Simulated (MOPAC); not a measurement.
Run report: GaPH3Cl3, geometry relaxation (part 1 of 2)

GaPH3Cl3, SMILES [PH3+][Ga-]([Cl])([Cl])[Cl], computed with MNDO, closed shell (MOPAC 23.2.5).

The atoms were displaced at random from an optimised geometry.

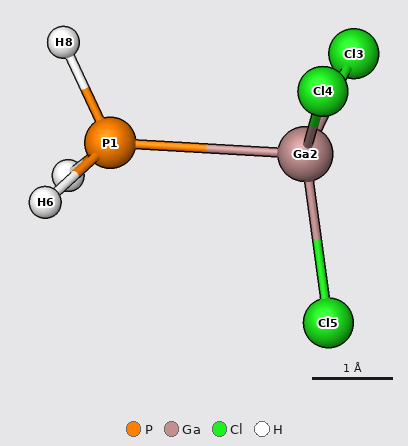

*The starting structure (ball-and-stick view, seen at a tilt; atoms are numbered from 1 in the order of the input). Sticks mark near contacts.*

Results in brief

| quantity | value |
| --- | --- |
| outcome | converged |
| total energy | −48.699902 hartree |
| dispersion energy | 0.000000 hartree |
| heat of formation | −94.68 kcal/mol |
| basis functions | 23 |
| largest force | 0.000 eV/Å |
| HOMO | −12.05 eV |
| LUMO | −3.56 eV |
| dipole moment | 8.40 D |
| hardware | 1 thread of Intel Xeon (Granite Rapids), 192 GiB of memory available, shared host |
| peak memory | 0.07 GiB |

MOPAC's energies along a path are heats of formation.

Input file (job.mop)
```
MNDO GNORM=0.02 MULLIK DISP CYCLES=300 GRADIENTS AUX(PRECISION=9) THREADS=1
optimise of Cl3GaH3P

P     -1.018857    -0.120620     0.453282
Ga     1.219978     0.132263    -0.566685
Cl     2.048300    -1.803691    -0.125720
Cl     0.663851     0.510712    -2.598008
Cl     1.979666     1.798477     0.581966
H     -1.899336     0.962855     0.455657
H     -1.045806    -0.437061     1.843629
H     -1.856613    -1.120442    -0.066828
```

Run as:
```bash
mopac job.mop
```

Log
```
MOPAC v23.2.5
MNDO CALCULATION RESULTS

 *  MNDO       - The MNDO Hamiltonian to be used
 *  THREADS=1  - MULTI-THREADING NOT USED
 *  CYCLES=    - DO A MAXIMUM OF 300 STEPS
 *  GNORM      - EXIT WHEN GRADIENT NORM DROPS BELOW 0.020
 *  AUX        - OUTPUT AUXILIARY INFORMATION
 *  GRADIENTS  - ALL GRADIENTS TO BE PRINTED
 *  DISP       - PRINT DISPERSION AND HYDROGEN BOND ENERGIES
 *  MULLIK     - THE MULLIKEN ANALYSIS TO BE PERFORMED
MNDO GNORM=0.02 MULLIK DISP CYCLES=300 GRADIENTS AUX(PRECISION=9) THREADS=1
 optimise of Cl3GaH3P

   ATOM   CHEMICAL          X               Y               Z
  NUMBER   SYMBOL      (ANGSTROMS)     (ANGSTROMS)     (ANGSTROMS)

     1       P         -1.01885700  *  -0.12062000  *   0.45328200  *
     2      Ga          1.21997800  *   0.13226300  *  -0.56668500  *
     3      Cl          2.04830000  *  -1.80369100  *  -0.12572000  *
     4      Cl          0.66385100  *   0.51071200  *  -2.59800800  *
     5      Cl          1.97966600  *   1.79847700  *   0.58196600  *
     6       H         -1.89933600  *   0.96285500  *   0.45565700  *
     7       H         -1.04580600  *  -0.43706100  *   1.84362900  *
     8       H         -1.85661300  *  -1.12044200  *  -0.06682800  *

          CARTESIAN COORDINATES

    NO.       ATOM           X           Y           Z

     1         P         -1.0189     -0.1206      0.4533
     2        Ga          1.2200      0.1323     -0.5667
     3        Cl          2.0483     -1.8037     -0.1257
     4        Cl          0.6639      0.5107     -2.5980
     5        Cl          1.9797      1.7985      0.5820
     6         H         -1.8993      0.9629      0.4557
     7         H         -1.0458     -0.4371      1.8436
     8         H         -1.8566     -1.1204     -0.0668

           Empirical Formula: H3 P Ga Cl3  =     8 atoms

      MOLECULAR POINT GROUP   :   C1

      RHF CALCULATION, NO. OF DOUBLY OCCUPIED LEVELS = 16

          Geometry optimization using EF

          DIAGONAL MATRIX USED AS START HESSIAN
```

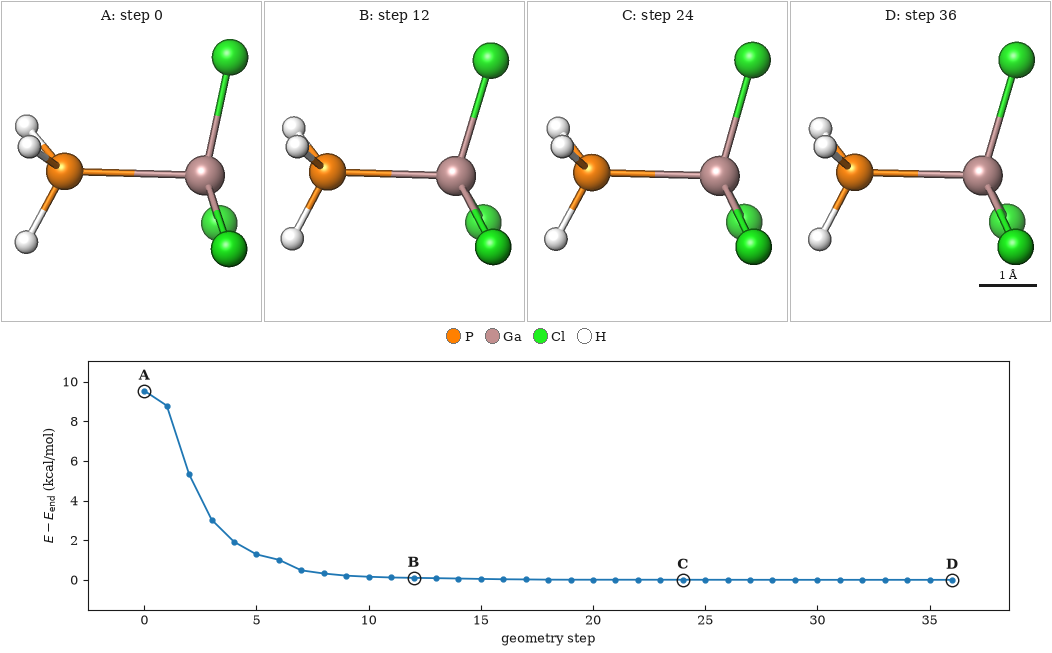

*Frames of the relaxation (ball-and-stick view, seen at a tilt) above the curves, on which the letters mark them (steps are counted from 0).*

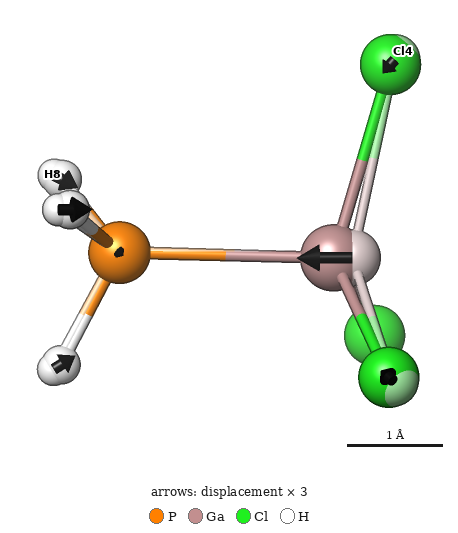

*Start (faint) and end (solid) with the displacements as black arrows, magnified 3 times (ball-and-stick view, seen at a tilt). The two geometries are laid on each other by the best rigid fit.*

The atom that moves furthest after the best rigid fit is Ga2 (0.20 Å). Largest moves by element: Ga 0.20 Å, H 0.12 Å, Cl 0.07 Å, P 0.03 Å. Among the contacts that change: P1–Ga2 2.473 → 2.256 Å, P1–H7 1.426 → 1.341 Å, P1–H6 1.396 → 1.341 Å, Ga2–Cl5 2.162 → 2.134 Å. Among the angles that change: P1–Ga2–Cl3 99.9° → 104.6°, Ga2–P1–H6 119.5° → 115.7°, H6–P1–H7 99.1° → 102.6°. Over 36 geometry steps the energy falls by 9.54 kcal/mol. Largest force component: 1.9 eV/Å at the start, 0.00031 eV/Å at the end. (Atoms are counted from 1 in the order of the input.)

```
 CYCLE:     1 TIME:   0.000 TIME LEFT:  2.00D  GRAD.:    81.490 HEAT: -85.14153
 CYCLE:     2 TIME:   0.000 TIME LEFT:  2.00D  GRAD.:   129.243 HEAT: -85.89090
 CYCLE:     3 TIME:   0.000 TIME LEFT:  2.00D  GRAD.:    84.403 HEAT: -89.36484
 CYCLE:     4 TIME:   0.004 TIME LEFT:  2.00D  GRAD.:    55.431 HEAT: -91.64693
 CYCLE:     5 TIME:   0.000 TIME LEFT:  2.00D  GRAD.:    42.068 HEAT: -92.76201
 CYCLE:     6 TIME:   0.000 TIME LEFT:  2.00D  GRAD.:    32.103 HEAT: -93.39673
 CYCLE:     7 TIME:   0.000 TIME LEFT:  2.00D  GRAD.:    32.597 HEAT: -93.66984
 CYCLE:     8 TIME:   0.004 TIME LEFT:  2.00D  GRAD.:    13.893 HEAT: -94.20192
 CYCLE:     9 TIME:   0.000 TIME LEFT:  2.00D  GRAD.:     9.053 HEAT: -94.36063
 CYCLE:    10 TIME:   0.000 TIME LEFT:  2.00D  GRAD.:     5.993 HEAT: -94.46980
 CYCLE:    11 TIME:   0.000 TIME LEFT:  2.00D  GRAD.:     3.990 HEAT: -94.52489
 CYCLE:    12 TIME:   0.000 TIME LEFT:  2.00D  GRAD.:     3.498 HEAT: -94.56191
 CYCLE:    13 TIME:   0.004 TIME LEFT:  2.00D  GRAD.:     2.790 HEAT: -94.58034
 CYCLE:    14 TIME:   0.000 TIME LEFT:  2.00D  GRAD.:     2.544 HEAT: -94.59569
 CYCLE:    15 TIME:   0.000 TIME LEFT:  2.00D  GRAD.:     2.703 HEAT: -94.61446
 CYCLE:    16 TIME:   0.000 TIME LEFT:  2.00D  GRAD.:     2.715 HEAT: -94.63354
 CYCLE:    17 TIME:   0.000 TIME LEFT:  2.00D  GRAD.:     2.256 HEAT: -94.65113
 CYCLE:    18 TIME:   0.000 TIME LEFT:  2.00D  GRAD.:     1.638 HEAT: -94.65977
 CYCLE:    19 TIME:   0.004 TIME LEFT:  2.00D  GRAD.:     1.486 HEAT: -94.67090
 CYCLE:    20 TIME:   0.000 TIME LEFT:  2.00D  GRAD.:     0.686 HEAT: -94.67371
 CYCLE:    21 TIME:   0.000 TIME LEFT:  2.00D  GRAD.:     0.337 HEAT: -94.67436
 CYCLE:    22 TIME:   0.000 TIME LEFT:  2.00D  GRAD.:     0.337 HEAT: -94.67459
 CYCLE:    23 TIME:   0.004 TIME LEFT:  2.00D  GRAD.:     0.356 HEAT: -94.67480
 CYCLE:    24 TIME:   0.000 TIME LEFT:  2.00D  GRAD.:     0.422 HEAT: -94.67533
 CYCLE:    25 TIME:   0.000 TIME LEFT:  2.00D  GRAD.:     0.416 HEAT: -94.67580
 CYCLE:    26 TIME:   0.000 TIME LEFT:  2.00D  GRAD.:     0.490 HEAT: -94.67717
 CYCLE:    27 TIME:   0.000 TIME LEFT:  2.00D  GRAD.:     0.387 HEAT: -94.67757
 CYCLE:    28 TIME:   0.004 TIME LEFT:  2.00D  GRAD.:     0.440 HEAT: -94.67845
 CYCLE:    29 TIME:   0.000 TIME LEFT:  2.00D  GRAD.:     0.329 HEAT: -94.67883
 CYCLE:    30 TIME:   0.000 TIME LEFT:  2.00D  GRAD.:     0.206 HEAT: -94.67962
 CYCLE:    31 TIME:   0.000 TIME LEFT:  2.00D  GRAD.:     0.130 HEAT: -94.67975
 CYCLE:    32 TIME:   0.000 TIME LEFT:  2.00D  GRAD.:     0.112 HEAT: -94.67980
 CYCLE:    33 TIME:   0.004 TIME LEFT:  2.00D  GRAD.:     0.106 HEAT: -94.67983
 CYCLE:    34 TIME:   0.000 TIME LEFT:  2.00D  GRAD.:     0.094 HEAT: -94.67993
 CYCLE:    35 TIME:   0.000 TIME LEFT:  2.00D  GRAD.:     0.067 HEAT: -94.67998
 CYCLE:    36 TIME:   0.000 TIME LEFT:  2.00D  GRAD.:     0.041 HEAT: -94.68001
 CYCLE:    37 TIME:   0.000 TIME LEFT:  2.00D  GRAD.:     0.014 HEAT: -94.68002

     GRADIENT =  0.01418 IS LESS THAN CUTOFF =  0.02000

 -------------------------------------------------------------------------------
 MNDO GNORM=0.02 MULLIK DISP CYCLES=300 GRADIENTS AUX(PRECISION=9) THREADS=1
 optimise of Cl3GaH3P

     GEOMETRY OPTIMISED USING EIGENVECTOR FOLLOWING (EF).
     SCF FIELD WAS ACHIEVED

                              MNDO CALCULATION

          FINAL HEAT OF FORMATION =        -94.68002 KCAL/MOL =    -396.14120 KJ/MOL

          TOTAL ENERGY            =     -30559.64958 KCAL/MOL = ELECTRONIC ENERGY + CORE-CORE REPULSION
          ENERGY OF ATOMS         =      30464.96956 KCAL/MOL
                              SUM =        -94.68002 KCAL/MOL
          DISPERSION ENERGY       =          0.00000 KCAL/MOL
                              SUM =        -94.68002 KCAL/MOL = FINAL HEAT OF FORMATION

          TOTAL ENERGY            =      -1325.19183 EV
          ELECTRONIC ENERGY       =      -3149.71426 EV
          CORE-CORE REPULSION     =       1824.52243 EV
          COSMO AREA              =        157.87 SQUARE ANGSTROMS
          COSMO VOLUME            =        155.27 CUBIC ANGSTROMS

          GRADIENT NORM           =          0.01418          =       0.00501 PER ATOM
          IONIZATION POTENTIAL    =         12.050310 EV
          HOMO LUMO ENERGIES (EV) =        -12.050 -3.559
          NO. OF FILLED LEVELS    =         16
          MOLECULAR WEIGHT        =        210.0915         POINT GROUP:  C3v

          MOLECULAR DIMENSIONS (Angstroms)

            Atom       Atom       Distance
            H     7   Cl     4     4.70155
            H     8   Cl     5     4.52254
            H     6   Cl     3     4.41675

          SCF CALCULATIONS        =         39

          WALL-CLOCK TIME         =      0.035 SECONDS
          COMPUTATION TIME        =      0.034 SECONDS

       FINAL  POINT  AND  DERIVATIVES

   PARAMETER     ATOM    TYPE            VALUE        GRADIENT
      1          1  P    CARTESIAN X    -0.946473      0.000382  KCAL/ANGSTROM
      2          1  P    CARTESIAN Y    -0.114720     -0.002803  KCAL/ANGSTROM
      3          1  P    CARTESIAN Z     0.433924     -0.001397  KCAL/ANGSTROM
      4          2 Ga    CARTESIAN X     1.092630      0.000770  KCAL/ANGSTROM
      5          2 Ga    CARTESIAN Y     0.115822     -0.000323  KCAL/ANGSTROM
      6          2 Ga    CARTESIAN Z    -0.502785      0.000306  KCAL/ANGSTROM
      7          3 Cl    CARTESIAN X     2.059036      0.003687  KCAL/ANGSTROM
      8          3 Cl    CARTESIAN Y    -1.753625      0.002729  KCAL/ANGSTROM
      9          3 Cl    CARTESIAN Z    -0.151442      0.003457  KCAL/ANGSTROM
     10          4 Cl    CARTESIAN X     0.698412     -0.000105  KCAL/ANGSTROM
     11          4 Cl    CARTESIAN Y     0.509641     -0.002601  KCAL/ANGSTROM
     12          4 Cl    CARTESIAN Z    -2.562276     -0.000148  KCAL/ANGSTROM
     13          5 Cl    CARTESIAN X     1.980167     -0.004072  KCAL/ANGSTROM
     14          5 Cl    CARTESIAN Y     1.755036      0.003081  KCAL/ANGSTROM
     15          5 Cl    CARTESIAN Z     0.535236     -0.001301  KCAL/ANGSTROM
     16          6  H    CARTESIAN X    -1.741767      0.006682  KCAL/ANGSTROM
     17          6  H    CARTESIAN Y     0.962852      0.001726  KCAL/ANGSTROM
     18          6  H    CARTESIAN Z     0.369423      0.000492  KCAL/ANGSTROM
     19          7  H    CARTESIAN X    -0.954869     -0.000147  KCAL/ANGSTROM
     20          7  H    CARTESIAN Y    -0.406733     -0.004097  KCAL/ANGSTROM
     21          7  H    CARTESIAN Z     1.742550     -0.000798  KCAL/ANGSTROM
     22          8  H    CARTESIAN X    -1.718727     -0.007198  KCAL/ANGSTROM
     23          8  H    CARTESIAN Y    -1.079664      0.002287  KCAL/ANGSTROM
     24          8  H    CARTESIAN Z    -0.085944     -0.000611  KCAL/ANGSTROM

   ATOM   CHEMICAL          X               Y               Z
  NUMBER   SYMBOL      (ANGSTROMS)     (ANGSTROMS)     (ANGSTROMS)

     1       P         -0.94647290  *  -0.11471986  *   0.43392415  *
     2      Ga          1.09262977  *   0.11582216  *  -0.50278472  *
     3      Cl          2.05903563  *  -1.75362484  *  -0.15144178  *
     4      Cl          0.69841193  *   0.50964146  *  -2.56227569  *
     5      Cl          1.98016720  *   1.75503589  *   0.53523574  *
     6       H         -1.74176715  *   0.96285207  *   0.36942298  *
     7       H         -0.95486916  *  -0.40673266  *   1.74255036  *
     8       H         -1.71872678  *  -1.07966405  *  -0.08594422  *

                             CARTESIAN COORDINATES

   1    P       -0.946472904    -0.114719863     0.433924152
   2   Ga        1.092629767     0.115822165    -0.502784724
   3   Cl        2.059035626    -1.753624836    -0.151441778
   4   Cl        0.698411926     0.509641460    -2.562275690
   5   Cl        1.980167203     1.755035894     0.535235739
   6    H       -1.741767154     0.962852067     0.369422981
   7    H       -0.954869159    -0.406732664     1.742550360
   8    H       -1.718726782    -1.079664046    -0.085944219

           Empirical Formula: H3 P Ga Cl3  =     8 atoms

      MOLECULAR POINT GROUP   :   C3v

                  EIGENVALUES
 -24.60042 -24.02561 -24.02551 -23.88315 -16.96751 -16.96707 -15.26323 -15.05521
 -15.05487 -13.18697 -12.25556 -12.25551 -12.12863 -12.09052 -12.05048 -12.05031
  -3.55949  -1.55196  -0.67173  -0.67156   0.01110   0.07376   0.07391

              NET ATOMIC CHARGES AND DIPOLE CONTRIBUTIONS

  ATOM NO.   TYPE          CHARGE      No. of ELECS.   s-Pop       p-Pop
    1          P          -0.036846        5.0368     1.56247     3.47437
    2         Ga           1.080122        1.9199     0.14702     1.77285
    3         Cl          -0.434366        7.4344     1.97454     5.45982
    4         Cl          -0.434288        7.4343     1.97454     5.45975
    5         Cl          -0.434325        7.4343     1.97454     5.45978
    6          H           0.086563        0.9134     0.91344
    7          H           0.086587        0.9134     0.91341
    8          H           0.086553        0.9134     0.91345
 DIPOLE           X         Y         Z       TOTAL
 POINT-CHG.    -5.883    -0.662     2.702     6.508
 HYBRID        -1.708    -0.194     0.785     1.890
 SUM           -7.591    -0.856     3.486     8.397

          ATOMIC ORBITAL ELECTRON POPULATIONS

     Atom    s        px        py        pz
    1  P   1.56247   1.32003   1.05003   1.10431
    2 Ga   0.14702   0.49020   0.65815   0.62450
    3 Cl   1.97454   1.87582   1.63987   1.94413
    4 Cl   1.97454   1.92429   1.94791   1.58756
    5 Cl   1.97454   1.88781   1.71982   1.85215
    6  H   0.91344
    7  H   0.91341
    8  H   0.91345

           MULLIKEN POPULATION ANALYSIS

        MULLIKEN POPULATIONS AND CHARGES

      NO.  ATOM   POPULATION      CHARGE
        1    P     5.251794     -0.251794
        2   Ga     1.657552      1.342448
        3   Cl     7.480734     -0.480734
        4   Cl     7.480652     -0.480652
        5   Cl     7.480684     -0.480684
        6    H     0.882865      0.117135
        7    H     0.882841      0.117159
        8    H     0.882877      0.117123

 *                    *
 * JOB ENDED NORMALLY *
 *                    *

 TOTAL JOB TIME:             0.04 SECONDS

 == MOPAC DONE ==
```

Trajectory as extended XYZ (Å, eV, eV/Å), 26 of the 37 frames kept, from step=0 to step=36
```
8
Properties=species:S:1:pos:R:3:forces:R:3 step=0 energy=-3.69209
P    -1.0189   -0.1206    0.4533   -0.7205  -0.2909   0.8699
Ga    1.2200    0.1323   -0.5667   -1.1079  -0.0128   0.9118
Cl    2.0483   -1.8037   -0.1257   -0.1373   0.5142  -0.1530
Cl    0.6639    0.5107   -2.5980    0.1733  -0.0410   0.2586
Cl    1.9797    1.7985    0.5820   -0.1965  -0.5912  -0.4574
H    -1.8993    0.9629    0.4557    0.9298  -1.0131  -0.0848
H    -1.0458   -0.4371    1.8436    0.0959   0.3697  -1.9085
H    -1.8566   -1.1204   -0.0668    0.9632   1.0649   0.5634
8
Properties=species:S:1:pos:R:3:forces:R:3 step=1 energy=-3.72458
P    -1.0307   -0.1281    0.4771    0.7923   0.9906  -3.5807
Ga    1.2073    0.1346   -0.5172   -1.9397  -0.4800  -0.9435
Cl    2.0500   -1.7828   -0.1475    0.0852   0.0047   0.0111
Cl    0.6832    0.5137   -2.6020    0.3312  -0.1842   1.0879
Cl    1.9802    1.7751    0.5408    0.3300   0.5255   0.3380
H    -1.8788    0.9237    0.4384    0.2638  -0.1362   0.0141
H    -1.0441   -0.4219    1.6792   -0.0138  -0.7257   3.1023
H    -1.8353   -1.0773   -0.0317    0.1510   0.0053  -0.0292
8
Properties=species:S:1:pos:R:3:forces:R:3 step=3 energy=-3.97419
P    -0.9866   -0.1007    0.4177   -0.6437  -0.9622   0.6161
Ga    1.1530    0.1055   -0.5010   -0.7095   0.8041   0.0801
Cl    2.0664   -1.7797   -0.1660    0.1164  -0.1469   0.0565
Cl    0.6810    0.5053   -2.5608    0.1452  -0.0840   0.4089
Cl    1.9973    1.8011    0.5419   -0.2400  -0.5991  -0.3317
H    -1.8681    0.9160    0.4322    0.2858   0.0450  -0.1375
H    -1.0356   -0.4307    1.7555    0.2308   0.2388  -0.8602
H    -1.8341   -1.0931   -0.0481    0.8150   0.7044   0.1677
```
